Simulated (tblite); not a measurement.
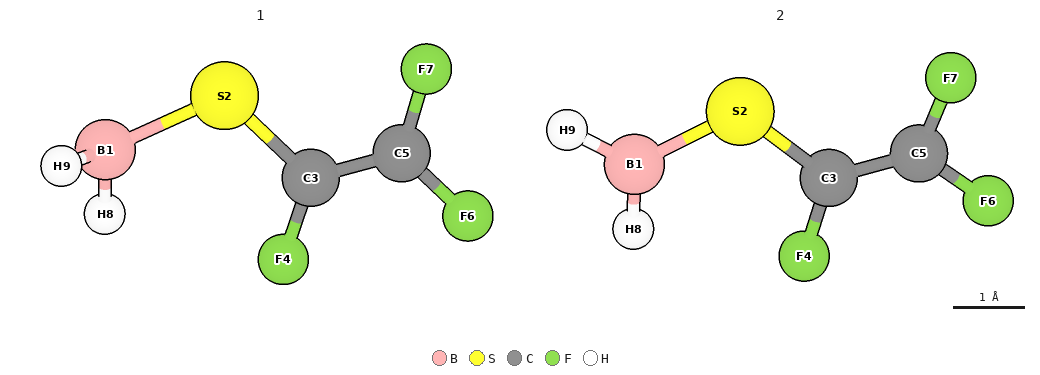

Two geometries of C2H2BF3S, drawn at one scale. One is the start of a relaxation, the other its converged end. A ball-and-stick model, seen from a free direction.

The calculation used tblite, GFN2-xTB geometry optimisation, gas phase. 

Which geometry has the lower energy?

Structure 2 is the relaxed one. After 42 geometry steps the energy has fallen by 1.011 eV. H9 moves most after the best rigid fit: 0.69 Å. Largest moves by element: H 0.69 Å, S 0.37 Å, F 0.28 Å, B 0.28 Å, C 0.07 Å. Near-neighbour distances that change, for instance: B1–S2 1.898 → 1.756 Å, C5–F7 1.375 → 1.322 Å, C5–F6 1.368 → 1.325 Å, B1–H9 1.198 → 1.164 Å. Bond angles that change, for instance: H8–B1–H9 112.2° → 123.6°, F6–C5–F7 121.5° → 111.1°, C3–C5–F6 117.5° → 125.0°.

Timing: the GFN2-xTB geometry optimisation behind this (9 atoms in its input) took 0.19 s (wall time) on one thread of Arm Neoverse V1, with a peak memory of 0.18 GiB. The host was shared, so the time is rough.
